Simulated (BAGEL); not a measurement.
# GaAsH6 (SMILES [GaH3-][AsH3+]) at B3LYP/def2-SVP (density fitting with qzvpp-jkfit)

What is the energy change on altering one bond length of GaAsH6 at B3LYP/def2-SVP (density fitting with qzvpp-jkfit)? 

Program for the calculation: BAGEL 1.2.2.

### 1 The structure to begin with

GaAsH6 has 8 atoms, charge 0, and is taken as a singlet. SMILES: `[GaH3-][AsH3+]`. The shape is that of a PBE0-D4/def2-TZVP optimisation.

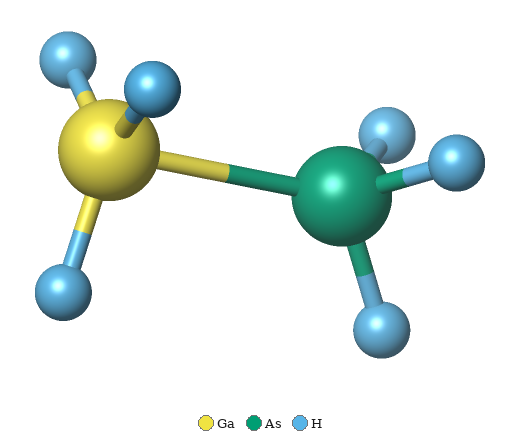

The structure, seen from a chosen angle (gallium yellow, arsenic teal, hydrogen blue).

### 2 A single-point energy at B3LYP/def2-SVP (density fitting with qzvpp-jkfit)

input.json

```json
{ "bagel": [

{
  "title": "molecule",
  "basis": "svp",
  "df_basis": "qzvpp-jkfit",
  "angstrom": true,
  "geometry": [
    { "atom": "Ga", "xyz": [      -0.484000,       0.147800,      -1.471200 ] },
    { "atom": "As", "xyz": [       0.365000,      -0.117600,       1.036000 ] },
    { "atom": "H", "xyz": [       0.423200,      -0.988100,      -2.075500 ] },
    { "atom": "H", "xyz": [      -1.996500,      -0.166900,      -1.167600 ] },
    { "atom": "H", "xyz": [      -0.038000,       1.648300,      -1.639500 ] },
    { "atom": "H", "xyz": [       1.005200,       1.046800,       1.750900 ] },
    { "atom": "H", "xyz": [       1.421100,      -1.139300,       1.379400 ] },
    { "atom": "H", "xyz": [      -0.603800,      -0.488100,       2.131900 ] }
  ]
},

{ "title": "ks", "xc_func": "b3lyp" },

{ "title": "print", "file": "orbitals.molden", "orbitals": true }

]}
```

Launch:

```bash
$ BAGEL_NUM_THREADS=1 BAGEL input.json > input.out
```

What it wrote:

```text
* using 1 threads per process

  ===============================================================
  ===============================================================

  *** Geometry ***

  { "atom" : "Ga", "xyz" : [     -0.914627,      0.279302,     -2.780165 ] },
  { "atom" : "As", "xyz" : [      0.689750,     -0.222232,      1.957756 ] },
  { "atom" : "H", "xyz" : [      0.799732,     -1.867238,     -3.922127 ] },
  { "atom" : "H", "xyz" : [     -3.772838,     -0.315395,     -2.206444 ] },
  { "atom" : "H", "xyz" : [     -0.071810,      3.114836,     -3.098206 ] },
  { "atom" : "H", "xyz" : [      1.899553,      1.978165,      3.308721 ] },
  { "atom" : "H", "xyz" : [      2.685490,     -2.152965,      2.606688 ] },
  { "atom" : "H", "xyz" : [     -1.141017,     -0.922375,      4.028707 ] },

  Number of auxiliary basis functions:      640

  Since a DF basis is specified, we compute 2- and 3-index integrals:
    o Being stored without compression. Storage requirement is 0.045 GB

  Number of basis functions:       94
  Number of electrons      :       70

    * METHOD: MOLECULE                             0.44

  *** Kohn-Sham DFT ***

    * Removing 12000 points whose weight is below 1.00e-10
    * Grid points: 107248

  === Nuclear Repulsion ===
   301.5805314521

       - DIIS with orbital gradients will be used.

  === KS iteration (b3lyp / svp) ===
      0      -4096.26517325          0.10930053           0.57
      1      -3815.28373586          0.16541593           0.54
      2      -3861.51795710          0.11769884           0.53
      3      -4077.35527117          0.08042800           0.53
      4      -4148.15929280          0.10419731           0.53
      5      -4059.00313881          0.16895036           0.54
      6      -4123.79858471          0.26615350           0.53
      7      -4163.19272342          0.02556838           0.54
      8      -4157.39058355          0.09299516           0.53
      9      -4163.15265490          0.02976917           0.53
     10      -4163.86152310          0.00361630           0.53
     11      -4163.86810555          0.00113775           0.54
     12      -4163.86911927          0.00014133           0.54
     13      -4163.86912826          0.00008253           0.54
     14      -4163.86913154          0.00002323           0.54
     15      -4163.86913181          0.00000359           0.53
     16      -4163.86913181          0.00000078           0.53
     17      -4163.86913182          0.00000013           0.53
     18      -4163.86913182          0.00000003           0.54
     19      -4163.86913182          0.00000001           0.54
    * SCF iteration converged.

    * Permanent dipole moment:
           (   -0.459531,     0.143713,    -1.356701) a.u.

    * METHOD: KS                                  11.28

    * METHOD: PRINT                                0.02

  ===============================================================
```

It took 12 s on 1 thread of Arm Neoverse V1, shared host; peak memory 0.54 GiB.

### 3 The distorted shape at the same level

input.json

```json
{ "bagel" : [

{
  "title" : "molecule",
  "basis" : "svp",
  "df_basis" : "qzvpp-jkfit",
  "angstrom" : "true",
  "geometry" : [
    { "atom" : "Ga", "xyz" : [      -0.840793,      -1.052578,      -1.336562 ] },
    { "atom" : "As", "xyz" : [       0.008207,      -1.317978,       1.170638 ] },
    { "atom" : "H", "xyz" : [       0.066407,      -2.188478,      -1.940862 ] },
    { "atom" : "H", "xyz" : [      -2.353293,      -1.367278,      -1.032962 ] },
    { "atom" : "H", "xyz" : [      -0.038000,       1.648300,      -1.639500 ] },
    { "atom" : "H", "xyz" : [       0.648407,      -0.153578,       1.885538 ] },
    { "atom" : "H", "xyz" : [       1.064307,      -2.339678,       1.514038 ] },
    { "atom" : "H", "xyz" : [      -0.960593,      -1.688478,       2.266538 ] }
  ]
},

{ "title" : "ks", "xc_func" : "b3lyp" },

{ "title" : "print", "file" : "orbitals.molden", "orbitals" : "true" }

]}
```

Launch:

```bash
$ BAGEL_NUM_THREADS=1 BAGEL input.json > input.out
```

What it wrote:

```text
* using 1 threads per process

  ===============================================================
  ===============================================================

  *** Geometry ***

  { "atom" : "Ga", "xyz" : [     -1.588868,     -1.989084,     -2.525736 ] },
  { "atom" : "As", "xyz" : [      0.015509,     -2.490617,      2.212185 ] },
  { "atom" : "H", "xyz" : [      0.125491,     -4.135624,     -3.667698 ] },
  { "atom" : "H", "xyz" : [     -4.447079,     -2.583781,     -1.952015 ] },
  { "atom" : "H", "xyz" : [     -0.071810,      3.114836,     -3.098206 ] },
  { "atom" : "H", "xyz" : [      1.225312,     -0.290220,      3.563150 ] },
  { "atom" : "H", "xyz" : [      2.011249,     -4.421351,      2.861117 ] },
  { "atom" : "H", "xyz" : [     -1.815258,     -3.190761,      4.283136 ] },

  Number of auxiliary basis functions:      640

  Since a DF basis is specified, we compute 2- and 3-index integrals:
    o Being stored without compression. Storage requirement is 0.045 GB

  Number of basis functions:       94
  Number of electrons      :       70

    * METHOD: MOLECULE                             0.45

  *** Kohn-Sham DFT ***

    * Removing 11371 points whose weight is below 1.00e-10
    * Grid points: 107877

  === Nuclear Repulsion ===
   295.6482768134

       - DIIS with orbital gradients will be used.

  === KS iteration (b3lyp / svp) ===
      0      -4096.48718468          0.10705661           0.56
      1      -3816.17136128          0.16385249           0.53
      2      -3863.89615437          0.11550066           0.53
      3      -4075.99274717          0.07510088           0.53
      4      -4148.72641769          0.10182942           0.53
      5      -4058.79425297          0.13920950           0.53
      6      -4061.15290333          0.15794693           0.53
      7      -4156.46924154          0.12970373           0.53
      8      -4070.86312477          0.14402819           0.53
      9      -4017.25091607          0.17910679           0.53
     10      -4144.49364378          0.11626250           0.53
     11      -4157.66320543          0.06945428           0.53
     12      -4163.55940504          0.01730600           0.53
     13      -4163.57299080          0.01091513           0.53
     14      -4163.69538194          0.00671442           0.54
     15      -4163.76281944          0.00227729           0.53
     16      -4163.76981685          0.00040574           0.53
     17      -4163.76985919          0.00022704           0.53
     18      -4163.76993227          0.00006340           0.53
     19      -4163.76993680          0.00002451           0.53
     20      -4163.76993716          0.00000266           0.53
     21      -4163.76993716          0.00000095           0.54
     22      -4163.76993716          0.00000019           0.53
     23      -4163.76993716          0.00000007           0.53
     24      -4163.76993716          0.00000003           0.53
     25      -4163.76993716          0.00000001           0.53
    * SCF iteration converged.

    * Permanent dipole moment:
           (   -0.203584,     1.191786,    -1.623192) a.u.

    * METHOD: KS                                  14.38

    * METHOD: PRINT                                0.02

  ===============================================================
```

It took 15 s on 1 thread of Arm Neoverse V1, shared host; peak memory 0.54 GiB.

### 4 Summary of results

At B3LYP/def2-SVP (density fitting with qzvpp-jkfit):

```
                                                          quantity           value
                                         first shape: total energy  -4163.86913 Eh
                                        first shape: dipole moment          3.66 D
                                          first shape: HOMO energy        -7.66 eV
                                          first shape: LUMO energy        -0.42 eV
                                        first shape: HOMO–LUMO gap         7.24 eV
                                     distorted shape: total energy  -4163.76994 Eh
                                    distorted shape: dipole moment          5.14 D
                                      distorted shape: HOMO energy        -5.72 eV
                                      distorted shape: LUMO energy        -2.15 eV
                                    distorted shape: HOMO–LUMO gap         3.57 eV
energy change with the Ga1–H5 bond stretched from 1.574 to 2.834 Å        2.699 eV
```

What this shows: One bond (distorted shape) is far stretched, which a spin-restricted single reference describes badly; a broken-symmetry solution may lie lower. With the Ga1–H5 bond stretched from 1.574 to 2.834 Å the energy rises by 2.70 eV (260 kJ/mol). The first shape isn't relaxed at this level, so the change isn't measured from a minimum. A restricted reference can't describe the breaking bond well at this length.
